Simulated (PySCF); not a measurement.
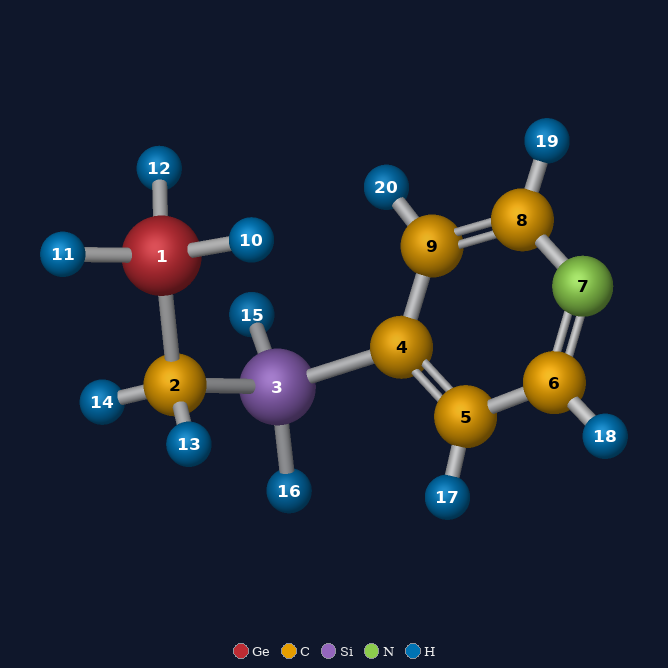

The atoms are numbered. The geometry was computed by an optimisation with PBE0-D3(BJ)/def2-SVP. No frequency run is at hand to confirm it as a minimum.

What are the angles Ge1–C2–H14, C2–Ge1–H10, C2–Ge1–H12, C2–Si3–H16, Si3–C2–H13, C4–C5–C6, C4–C9–C8, C4–C9–H20, C5–C6–N7, C6–C5–H17, N7–C6–H18, C8–C9–H20?

```json
{"angle": "Ge1–C2–H14", "degrees": "108.3"}
{"angle": "C2–Ge1–H10", "degrees": "110.2"}
{"angle": "C2–Ge1–H12", "degrees": "109.7"}
{"angle": "C2–Si3–H16", "degrees": "110.7"}
{"angle": "Si3–C2–H13", "degrees": "109.8"}
{"angle": "C4–C5–C6", "degrees": "119.4"}
{"angle": "C4–C9–C8", "degrees": "119.4"}
{"angle": "C4–C9–H20", "degrees": "121.1"}
{"angle": "C5–C6–N7", "degrees": "123.6"}
{"angle": "C6–C5–H17", "degrees": "119.5"}
{"angle": "N7–C6–H18", "degrees": "116.4"}
{"angle": "C8–C9–H20", "degrees": "119.5"}
```

The PBE0-D3(BJ)/def2-SVP geometry optimisation behind this (20 atoms in its input) took 5 min (wall time) on one thread of Arm Neoverse V2, with a peak memory of 0.92 GiB. The host was shared with other jobs.
